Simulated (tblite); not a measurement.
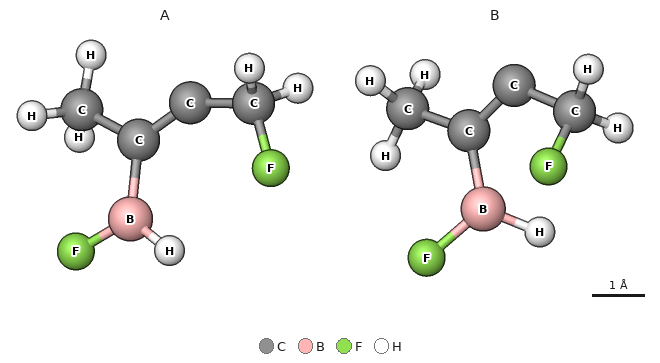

Two geometries of C4H6BF2 (multiplicity 2), drawn at one scale. One is the start of a relaxation, the other its converged end. Style: ball-and-stick. Shown at a tilt.

Computed with tblite, GFN2-xTB geometry optimisation, gas phase. 

### Which geometry has the lower energy?

Structure A is the relaxed one. The largest move after the best rigid fit is that of an H atom, 1.23 Å. Largest moves by element: H 1.23 Å, F 1.06 Å, B 0.49 Å, C 0.37 Å. Near-neighbour distances that change, for instance: B–F 1.453 → 1.316 Å, C–C 1.351 → 1.306 Å, C–C 1.488 → 1.444 Å, C–C 1.473 → 1.517 Å. Among the angles between lasting bonds that change: C–C–C 119.9° → 145.0°, C–C–F 104.8° → 114.3°, B–C–C 116.0° → 122.6°. Groups turn about C–C by about 50°, C–C by about 40°, B–C by about 30°. Over 144 geometry steps the energy falls by 22.6 kcal/mol.

Timing: the GFN2-xTB geometry optimisation behind this (13 atoms in its input) took 0.54 s of wall time on one thread of Arm Neoverse V2, with a peak memory of 0.18 GiB. The host was shared, so the time is rough.
